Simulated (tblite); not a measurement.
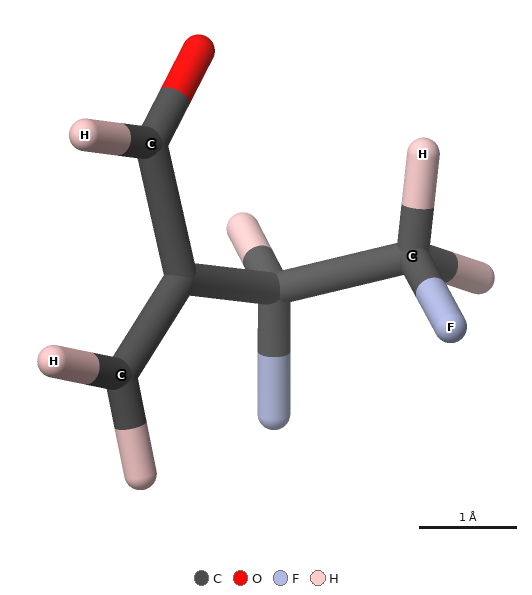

*The starting structure (stick view, seen at a tilt).*

## Run report: C$_{5}$H$_{6}$F$_{2}$O, geometry relaxation (part 1 of 2)

System: C$_{5}$H$_{6}$F$_{2}$O, SMILES C=C(C=O)[C@H](F)CF.
Method: GFN2-xTB geometry optimisation, gas phase (tblite 0.8.0).

Log
```
step      E/eV     max force
  0    -741.16455    1.599
  1    -741.20754    0.976
  2    -741.21623    0.680
  3    -741.22283    0.260
  4    -741.22824    0.182
  5    -741.23199    0.231
  6    -741.23497    0.145
  7    -741.23649    0.097
  8    -741.23745    0.096
  9    -741.23842    0.094
 10    -741.23939    0.080
 11    -741.24012    0.073
 12    -741.24069    0.059
 13    -741.24125    0.063
 14    -741.24179    0.064
 15    -741.24229    0.061
 16    -741.24279    0.063
 17    -741.24339    0.070
 18    -741.24409    0.074
 19    -741.24484    0.086
 20    -741.24556    0.091
 21    -741.24623    0.072
 22    -741.24687    0.065
 23    -741.24741    0.063
 24    -741.24790    0.071
 25    -741.24839    0.072
 26    -741.24880    0.054
 27    -741.24902    0.035
 28    -741.24910    0.024
 29    -741.24916    0.024
 30    -741.24924    0.031
 31    -741.24936    0.035
 32    -741.24953    0.034
 33    -741.24973    0.035
 34    -741.24995    0.043
 35    -741.25019    0.040
 36    -741.25040    0.037
 37    -741.25055    0.030
 38    -741.25064    0.021
 39    -741.25070    0.016
 40    -741.25074    0.017
 41    -741.25078    0.014
 42    -741.25080    0.011
 43    -741.25082    0.014
 44    -741.25084    0.013
 45    -741.25086    0.011
 46    -741.25088    0.011
 47    -741.25091    0.012
 48    -741.25093    0.016
 49    -741.25095    0.013
 50    -741.25097    0.008
```

Trajectory as extended XYZ (Å, eV, eV/Å), 34 of the 51 frames kept, from step=0 to step=50
```
14
Properties=species:S:1:pos:R:3:forces:R:3 step=0 energy=-741.16455
C     1.1367    1.4644   -0.5298   -0.5390  -0.0810  -0.4620
C     0.6784    0.3119   -0.0297    1.0780   0.5420   1.0490
C     1.2228   -0.1371    1.2937   -1.0590  -0.9210  -0.5950
O     0.8933   -1.1986    1.7804    0.3880   0.5610   0.0430
C    -0.2978   -0.6190   -0.6796    0.0600   0.1060  -0.5050
F    -0.5124   -0.2310   -1.9874    0.0680  -0.0020  -0.1320
C    -1.6519   -0.6665    0.0085   -0.1870  -0.2010   0.4300
F    -2.1587    0.5927    0.1412   -0.0950   0.1850   0.0780
H     1.8500    2.0976   -0.0156   -0.1920  -0.2770  -0.0730
H     0.7620    1.8170   -1.4884    0.1890  -0.0180   0.2460
H     1.9143    0.5521    1.7878    0.0890   0.0840  -0.0040
H     0.1205   -1.6303   -0.7415    0.0270  -0.0810   0.1560
H    -2.3697   -1.2480   -0.5722   -0.0230   0.0160  -0.2420
H    -1.5879   -1.1056    1.0105    0.1960   0.0880   0.0110
14
Properties=species:S:1:pos:R:3:forces:R:3 step=2 energy=-741.21623
C     1.1271    1.4657   -0.5376   -0.0320   0.0410   0.1120
C     0.6983    0.3200   -0.0098   -0.1610  -0.0670  -0.2680
C     1.2059   -0.1439    1.2793   -0.0450  -0.4700   0.4900
O     0.8983   -1.1990    1.7878    0.1490   0.3480  -0.0920
C    -0.2945   -0.6145   -0.6890    0.1160   0.1060   0.0840
F    -0.5102   -0.2307   -1.9914    0.0990   0.0440  -0.0860
C    -1.6558   -0.6698    0.0164    0.0370   0.0820  -0.0700
F    -2.1612    0.5967    0.1438   -0.0450  -0.0030   0.0940
H     1.8435    2.0894   -0.0188   -0.1230  -0.1250  -0.0780
H     0.7655    1.8171   -1.4848   -0.0290   0.0400  -0.1320
H     1.9135    0.5515    1.7850   -0.1620  -0.1250  -0.1800
H     0.1212   -1.6319   -0.7372    0.0040   0.0510   0.1030
H    -2.3702   -1.2473   -0.5785    0.0250   0.0570  -0.1110
H    -1.5821   -1.1038    1.0127    0.1680   0.0200   0.1330
14
Properties=species:S:1:pos:R:3:forces:R:3 step=3 energy=-741.22283
C     1.1266    1.4669   -0.5364   -0.1620  -0.0830  -0.0090
C     0.6969    0.3190   -0.0122   -0.0310   0.0090  -0.0970
C     1.2057   -0.1464    1.2835   -0.0760  -0.2030   0.1430
O     0.8995   -1.1981    1.7888    0.0660   0.0650   0.0560
C    -0.2925   -0.6125   -0.6883    0.0230   0.0370   0.0020
F    -0.5088   -0.2301   -1.9929    0.1040   0.0280  -0.0500
C    -1.6556   -0.6688    0.0158    0.0510   0.0510  -0.0070
F    -2.1619    0.5969    0.1452   -0.0420  -0.0060   0.0890
H     1.8412    2.0869   -0.0202   -0.0320  -0.0420  -0.0050
H     0.7653    1.8176   -1.4864   -0.0060   0.0230  -0.0660
H     1.9110    0.5495    1.7823   -0.0900  -0.0570  -0.1130
H     0.1213   -1.6314   -0.7356    0.0000   0.0660   0.0970
H    -2.3699   -1.2465   -0.5804    0.0450   0.0670  -0.0880
H    -1.5795   -1.1034    1.0148    0.1500   0.0450   0.0480
14
Properties=species:S:1:pos:R:3:forces:R:3 step=5 energy=-741.23199
C     1.1161    1.4672   -0.5378   -0.0890  -0.1400   0.0000
C     0.6958    0.3157   -0.0144   -0.0120   0.0390   0.0430
C     1.1996   -0.1547    1.2888   -0.0230   0.0970  -0.1970
O     0.9033   -1.2017    1.7988   -0.0670  -0.1870   0.1170
C    -0.2889   -0.6070   -0.6898   -0.1250  -0.0720  -0.0560
F    -0.4998   -0.2278   -1.9982    0.0900  -0.0130   0.0190
C    -1.6530   -0.6653    0.0162    0.0340   0.0150   0.0100
F    -2.1659    0.5974    0.1533   -0.0090  -0.0200   0.0730
H     1.8344    2.0793   -0.0233    0.0250   0.0490   0.0460
H     0.7651    1.8195   -1.4918   -0.0350  -0.0110  -0.0270
H     1.9026    0.5440    1.7718    0.0340   0.0630   0.0190
H     0.1217   -1.6271   -0.7266   -0.0040   0.0350   0.0440
H    -2.3661   -1.2406   -0.5889    0.0930   0.0850   0.0240
H    -1.5655   -1.0995    1.0196    0.0890   0.0600  -0.1130
14
Properties=species:S:1:pos:R:3:forces:R:3 step=6 energy=-741.23497
C     1.1098    1.4650   -0.5382    0.0310   0.0250  -0.0490
C     0.6942    0.3143   -0.0150   -0.0740  -0.0750   0.0980
C     1.1958   -0.1588    1.2886    0.0060   0.0580  -0.1330
O     0.9042   -1.2054    1.8053   -0.0650  -0.0660   0.0090
C    -0.2899   -0.6058   -0.6915   -0.0860  -0.0460  -0.0350
F    -0.4933   -0.2270   -2.0005    0.0580  -0.0310   0.0100
C    -1.6509   -0.6632    0.0164    0.0090   0.0220  -0.0050
F    -2.1680    0.5972    0.1590    0.0070  -0.0030   0.0610
H     1.8313    2.0765   -0.0239   -0.0100   0.0330   0.0270
H     0.7640    1.8201   -1.4953   -0.0350  -0.0510   0.0410
H     1.8992    0.5427    1.7670    0.0390   0.0610   0.0370
H     0.1218   -1.6241   -0.7212   -0.0050  -0.0170   0.0130
H    -2.3621   -1.2357   -0.5924    0.0630   0.0560   0.0510
H    -1.5566   -1.0962    1.0196    0.0630   0.0340  -0.1240
14
Properties=species:S:1:pos:R:3:forces:R:3 step=8 energy=-741.23745
C     1.1072    1.4630   -0.5389    0.0340  -0.0140   0.0260
C     0.6897    0.3121   -0.0133   -0.0150   0.0280  -0.0010
C     1.1941   -0.1612    1.2859    0.0190   0.0000   0.0400
O     0.9024   -1.2076    1.8076   -0.0250   0.0580  -0.0720
C    -0.2932   -0.6068   -0.6933    0.0430   0.0110   0.0040
F    -0.4869   -0.2279   -2.0019    0.0220  -0.0340  -0.0340
C    -1.6493   -0.6603    0.0157   -0.0060   0.0380  -0.0250
F    -2.1689    0.5973    0.1654    0.0120   0.0400   0.0440
H     1.8286    2.0762   -0.0233   -0.0410   0.0010   0.0010
H     0.7614    1.8181   -1.4958   -0.0360  -0.0530   0.0420
H     1.8983    0.5440    1.7652   -0.0070  -0.0040  -0.0030
H     0.1214   -1.6234   -0.7175   -0.0200  -0.0460  -0.0030
H    -2.3575   -1.2306   -0.5925   -0.0310  -0.0030   0.0120
H    -1.5481   -1.0932    1.0146    0.0510  -0.0220  -0.0290
14
Properties=species:S:1:pos:R:3:forces:R:3 step=9 energy=-741.23842
C     1.1074    1.4615   -0.5385    0.0130   0.0050   0.0220
C     0.6874    0.3121   -0.0123    0.0220   0.0220  -0.0220
C     1.1943   -0.1611    1.2850   -0.0040  -0.0100   0.0740
O     0.9005   -1.2074    1.8065   -0.0050   0.0670  -0.0660
C    -0.2939   -0.6074   -0.6940    0.0730   0.0260   0.0050
F    -0.4838   -0.2295   -2.0032    0.0160  -0.0330  -0.0420
C    -1.6488   -0.6581    0.0147    0.0000   0.0280  -0.0200
F    -2.1688    0.5984    0.1691    0.0170   0.0470   0.0310
H     1.8268    2.0766   -0.0227   -0.0350  -0.0020   0.0010
H     0.7592    1.8156   -1.4946   -0.0310  -0.0420   0.0260
H     1.8982    0.5448    1.7649   -0.0140  -0.0240  -0.0120
H     0.1206   -1.6246   -0.7164   -0.0280  -0.0320  -0.0010
H    -2.3564   -1.2287   -0.5917   -0.0650  -0.0140  -0.0110
H    -1.5435   -1.0926    1.0111    0.0420  -0.0380   0.0150
14
Properties=species:S:1:pos:R:3:forces:R:3 step=11 energy=-741.24012
C     1.1071    1.4593   -0.5374   -0.0260   0.0410  -0.0010
C     0.6851    0.3124   -0.0108    0.0620  -0.0180  -0.0330
C     1.1934   -0.1602    1.2852   -0.0350   0.0060   0.0330
O     0.8963   -1.2063    1.8030    0.0040   0.0010   0.0030
C    -0.2920   -0.6072   -0.6961    0.0260   0.0090  -0.0110
F    -0.4759   -0.2343   -2.0079    0.0200  -0.0280  -0.0220
C    -1.6475   -0.6528    0.0122    0.0090  -0.0160   0.0050
F    -2.1675    0.6027    0.1784    0.0430   0.0100   0.0010
H     1.8213    2.0774   -0.0213    0.0020   0.0260   0.0160
H     0.7533    1.8088   -1.4915   -0.0200  -0.0040  -0.0230
H     1.8972    0.5452    1.7637    0.0020  -0.0210   0.0100
H     0.1175   -1.6278   -0.7135   -0.0300   0.0100   0.0020
H    -2.3574   -1.2246   -0.5911   -0.0630   0.0180  -0.0070
H    -1.5316   -1.0931    1.0050    0.0060  -0.0320   0.0290
14
Properties=species:S:1:pos:R:3:forces:R:3 step=12 energy=-741.24069
C     1.1063    1.4596   -0.5369   -0.0290   0.0390  -0.0070
C     0.6860    0.3121   -0.0111    0.0480  -0.0230  -0.0260
C     1.1922   -0.1596    1.2860   -0.0240   0.0100  -0.0080
O     0.8949   -1.2060    1.8020   -0.0050  -0.0270   0.0320
C    -0.2905   -0.6068   -0.6971   -0.0130  -0.0100  -0.0150
F    -0.4726   -0.2367   -2.0102    0.0210  -0.0230  -0.0090
C    -1.6470   -0.6513    0.0115    0.0100  -0.0270   0.0120
F    -2.1660    0.6046    0.1818    0.0530  -0.0130  -0.0060
H     1.8192    2.0782   -0.0205    0.0090   0.0380   0.0150
H     0.7507    1.8063   -1.4910   -0.0140   0.0110  -0.0340
H     1.8968    0.5447    1.7633    0.0080  -0.0090   0.0250
H     0.1156   -1.6288   -0.7124   -0.0200   0.0130   0.0020
H    -2.3594   -1.2228   -0.5912   -0.0350   0.0410   0.0100
H    -1.5271   -1.0941    1.0037   -0.0100  -0.0190   0.0080
14
Properties=species:S:1:pos:R:3:forces:R:3 step=14 energy=-741.24179
C     1.1037    1.4623   -0.5362   -0.0140   0.0070  -0.0090
C     0.6900    0.3108   -0.0134   -0.0110  -0.0040   0.0000
C     1.1893   -0.1588    1.2875    0.0250  -0.0110  -0.0510
O     0.8921   -1.2061    1.8016   -0.0210  -0.0230   0.0440
C    -0.2885   -0.6068   -0.6995   -0.0340  -0.0320  -0.0090
F    -0.4658   -0.2423   -2.0149    0.0080  -0.0080   0.0070
C    -1.6454   -0.6502    0.0107    0.0110  -0.0160   0.0090
F    -2.1597    0.6071    0.1873    0.0520  -0.0210   0.0000
H     1.8157    2.0821   -0.0185   -0.0150   0.0340  -0.0100
H     0.7453    1.8027   -1.4920    0.0060   0.0330  -0.0170
H     1.8964    0.5432    1.7645   -0.0060   0.0000   0.0320
H     0.1113   -1.6303   -0.7106    0.0130  -0.0130  -0.0010
H    -2.3650   -1.2168   -0.5903    0.0140   0.0560   0.0270
H    -1.5202   -1.0972    1.0017   -0.0300  -0.0020  -0.0230
14
Properties=species:S:1:pos:R:3:forces:R:3 step=15 energy=-741.24229
C     1.1021    1.4640   -0.5360   -0.0060  -0.0130  -0.0080
C     0.6918    0.3100   -0.0148   -0.0330   0.0070   0.0090
C     1.1885   -0.1591    1.2874    0.0400  -0.0250  -0.0380
O     0.8904   -1.2062    1.8022   -0.0190   0.0030   0.0260
C    -0.2882   -0.6076   -0.7008   -0.0080  -0.0290  -0.0010
F    -0.4625   -0.2453   -2.0170   -0.0050  -0.0030   0.0080
C    -1.6443   -0.6502    0.0106    0.0120   0.0010   0.0020
F    -2.1552    0.6077    0.1897    0.0430  -0.0010   0.0090
H     1.8138    2.0849   -0.0178   -0.0360   0.0190  -0.0260
H     0.7430    1.8019   -1.4930    0.0150   0.0370   0.0020
H     1.8961    0.5423    1.7660   -0.0190  -0.0050   0.0200
H     0.1096   -1.6312   -0.7099    0.0280  -0.0300  -0.0030
H    -2.3677   -1.2127   -0.5893    0.0190   0.0420   0.0170
H    -1.5180   -1.0989    1.0005   -0.0300  -0.0030  -0.0190
14
Properties=species:S:1:pos:R:3:forces:R:3 step=17 energy=-741.24339
C     1.0981    1.4664   -0.5362   -0.0010  -0.0360  -0.0060
C     0.6935    0.3085   -0.0174   -0.0280   0.0050   0.0100
C     1.1889   -0.1613    1.2856    0.0130  -0.0250   0.0270
O     0.8856   -1.2057    1.8045   -0.0040   0.0390  -0.0250
C    -0.2872   -0.6111   -0.7035    0.0530  -0.0130   0.0150
F    -0.4558   -0.2519   -2.0209   -0.0290  -0.0010   0.0100
C    -1.6410   -0.6496    0.0102    0.0090   0.0300  -0.0060
F    -2.1428    0.6100    0.1960    0.0240   0.0520   0.0260
H     1.8071    2.0921   -0.0179   -0.0580  -0.0120  -0.0370
H     0.7387    1.8024   -1.4946    0.0150   0.0330   0.0280
H     1.8942    0.5400    1.7700   -0.0250  -0.0140  -0.0180
H     0.1076   -1.6354   -0.7085    0.0450  -0.0390  -0.0060
H    -2.3726   -1.2016   -0.5864    0.0050  -0.0030  -0.0270
H    -1.5148   -1.1031    0.9968   -0.0210  -0.0140   0.0120
14
Properties=species:S:1:pos:R:3:forces:R:3 step=18 energy=-741.24409
C     1.0952    1.4669   -0.5367   -0.0030  -0.0360  -0.0070
C     0.6938    0.3076   -0.0185   -0.0040  -0.0100   0.0020
C     1.1896   -0.1631    1.2844   -0.0230  -0.0050   0.0550
O     0.8820   -1.2051    1.8059    0.0040   0.0310  -0.0450
C    -0.2854   -0.6141   -0.7051    0.0600  -0.0080   0.0200
F    -0.4520   -0.2565   -2.0232   -0.0340  -0.0050   0.0150
C    -1.6385   -0.6484    0.0099    0.0030   0.0320  -0.0040
F    -2.1336    0.6128    0.2011    0.0220   0.0650   0.0290
H     1.8009    2.0967   -0.0190   -0.0500  -0.0210  -0.0250
H     0.7363    1.8038   -1.4950    0.0040   0.0230   0.0270
H     1.8922    0.5382    1.7724   -0.0120  -0.0090  -0.0350
H     0.1077   -1.6393   -0.7077    0.0460  -0.0250  -0.0080
H    -2.3755   -1.1938   -0.5850    0.0010  -0.0180  -0.0480
H    -1.5132   -1.1062    0.9944   -0.0150  -0.0150   0.0230
14
Properties=species:S:1:pos:R:3:forces:R:3 step=20 energy=-741.24556
C     1.0887    1.4663   -0.5384   -0.0070  -0.0090  -0.0060
C     0.6948    0.3046   -0.0205    0.0360  -0.0310  -0.0130
C     1.1892   -0.1658    1.2837   -0.0700   0.0430   0.0390
O     0.8743   -1.2039    1.8073    0.0040  -0.0270  -0.0340
C    -0.2796   -0.6211   -0.7074    0.0000  -0.0100   0.0190
F    -0.4457   -0.2664   -2.0268   -0.0260  -0.0150   0.0280
C    -1.6333   -0.6446    0.0095   -0.0080   0.0060   0.0100
F    -2.1126    0.6218    0.2134    0.0370   0.0260   0.0160
H     1.7852    2.1053   -0.0223   -0.0050  -0.0180   0.0270
H     0.7312    1.8082   -1.4948   -0.0290  -0.0120  -0.0010
H     1.8878    0.5344    1.7753    0.0270   0.0220  -0.0360
H     0.1107   -1.6485   -0.7063    0.0330   0.0170  -0.0080
H    -2.3806   -1.1777   -0.5850    0.0240   0.0030  -0.0510
H    -1.5110   -1.1130    0.9902   -0.0150   0.0050   0.0100
14
Properties=species:S:1:pos:R:3:forces:R:3 step=21 energy=-741.24623
C     1.0859    1.4655   -0.5393   -0.0070   0.0080  -0.0040
C     0.6959    0.3026   -0.0216    0.0320  -0.0230  -0.0120
C     1.1874   -0.1660    1.2845   -0.0550   0.0470   0.0020
O     0.8713   -1.2039    1.8069   -0.0030  -0.0450  -0.0120
C    -0.2768   -0.6244   -0.7077   -0.0340  -0.0100   0.0120
F    -0.4443   -0.2707   -2.0273   -0.0180  -0.0170   0.0270
C    -1.6313   -0.6427    0.0097   -0.0050  -0.0120   0.0150
F    -2.1027    0.6265    0.2190    0.0420  -0.0080   0.0040
H     1.7781    2.1081   -0.0234    0.0160  -0.0120   0.0480
H     0.7286    1.8102   -1.4945   -0.0400  -0.0310  -0.0150
H     1.8865    0.5333    1.7754    0.0310   0.0330  -0.0230
H     0.1135   -1.6522   -0.7061    0.0200   0.0290  -0.0040
H    -2.3818   -1.1710   -0.5866    0.0390   0.0260  -0.0370
H    -1.5109   -1.1158    0.9889   -0.0200   0.0150  -0.0020
14
Properties=species:S:1:pos:R:3:forces:R:3 step=23 energy=-741.24741
C     1.0813    1.4646   -0.5408   -0.0020   0.0230   0.0070
C     0.6988    0.2988   -0.0241   -0.0140   0.0200   0.0030
C     1.1821   -0.1648    1.2865    0.0240   0.0020  -0.0480
O     0.8667   -1.2050    1.8051   -0.0040  -0.0070   0.0150
C    -0.2736   -0.6299   -0.7072   -0.0280   0.0020  -0.0010
F    -0.4437   -0.2784   -2.0266   -0.0130  -0.0110   0.0020
C    -1.6283   -0.6404    0.0106    0.0130  -0.0220   0.0080
F    -2.0848    0.6336    0.2278    0.0310  -0.0370  -0.0090
H     1.7678    2.1115   -0.0224    0.0220  -0.0140   0.0480
H     0.7224    1.8114   -1.4948   -0.0340  -0.0510  -0.0150
H     1.8858    0.5332    1.7740   -0.0030   0.0200  -0.0020
H     0.1191   -1.6565   -0.7059   -0.0020   0.0180   0.0090
H    -2.3815   -1.1592   -0.5916    0.0350   0.0480  -0.0140
H    -1.5126   -1.1194    0.9873   -0.0260   0.0090  -0.0020
14
Properties=species:S:1:pos:R:3:forces:R:3 step=24 energy=-741.24790
C     1.0792    1.4649   -0.5412   -0.0010   0.0180   0.0120
C     0.6999    0.2975   -0.0254   -0.0320   0.0330   0.0090
C     1.1802   -0.1643    1.2865    0.0520  -0.0230  -0.0430
O     0.8646   -1.2054    1.8043    0.0030   0.0270   0.0120
C    -0.2729   -0.6322   -0.7070    0.0040   0.0110  -0.0050
F    -0.4435   -0.2823   -2.0264   -0.0150  -0.0050  -0.0120
C    -1.6266   -0.6398    0.0111    0.0180  -0.0130   0.0010
F    -2.0761    0.6358    0.2315    0.0170  -0.0240  -0.0080
H     1.7639    2.1127   -0.0205    0.0110  -0.0200   0.0300
H     0.7184    1.8102   -1.4954   -0.0220  -0.0480  -0.0030
H     1.8854    0.5337    1.7734   -0.0230   0.0050  -0.0020
H     0.1212   -1.6579   -0.7056   -0.0060   0.0050   0.0140
H    -2.3807   -1.1526   -0.5941    0.0190   0.0390  -0.0130
H    -1.5136   -1.1208    0.9865   -0.0240  -0.0060   0.0080
14
Properties=species:S:1:pos:R:3:forces:R:3 step=26 energy=-741.24880
C     1.0740    1.4665   -0.5413   -0.0060  -0.0020   0.0140
C     0.7004    0.2963   -0.0277   -0.0220   0.0170   0.0060
C     1.1792   -0.1650    1.2842    0.0410  -0.0280   0.0010
O     0.8597   -1.2044    1.8038    0.0230   0.0490  -0.0020
C    -0.2702   -0.6368   -0.7075    0.0400   0.0150  -0.0060
F    -0.4426   -0.2915   -2.0278   -0.0140   0.0040  -0.0200
C    -1.6216   -0.6388    0.0120    0.0090   0.0110  -0.0080
F    -2.0556    0.6402    0.2403   -0.0120   0.0140   0.0020
H     1.7549    2.1154   -0.0157   -0.0080  -0.0190  -0.0100
H     0.7088    1.8057   -1.4965    0.0040  -0.0190   0.0170
H     1.8830    0.5342    1.7726   -0.0240  -0.0100  -0.0070
H     0.1248   -1.6615   -0.7037   -0.0030  -0.0100   0.0160
H    -2.3795   -1.1357   -0.5995   -0.0130   0.0060  -0.0160
H    -1.5160   -1.1253    0.9847   -0.0160  -0.0280   0.0130
14
Properties=species:S:1:pos:R:3:forces:R:3 step=27 energy=-741.24902
C     1.0722    1.4670   -0.5411   -0.0070  -0.0060   0.0100
C     0.7001    0.2964   -0.0281   -0.0040  -0.0020   0.0010
C     1.1800   -0.1655    1.2830    0.0160  -0.0080   0.0110
O     0.8587   -1.2034    1.8040    0.0250   0.0240   0.0000
C    -0.2687   -0.6379   -0.7080    0.0220   0.0070  -0.0040
F    -0.4425   -0.2941   -2.0286   -0.0070   0.0030  -0.0120
C    -1.6199   -0.6383    0.0121    0.0000   0.0120  -0.0070
F    -2.0498    0.6417    0.2430   -0.0140   0.0170   0.0050
H     1.7520    2.1158   -0.0145   -0.0050  -0.0090  -0.0130
H     0.7061    1.8040   -1.4965    0.0060  -0.0060   0.0150
H     1.8817    0.5342    1.7723   -0.0060  -0.0010  -0.0060
H     0.1259   -1.6628   -0.7028    0.0000  -0.0060   0.0130
H    -2.3793   -1.1303   -0.6014   -0.0140   0.0000  -0.0140
H    -1.5171   -1.1272    0.9843   -0.0120  -0.0250   0.0000
```
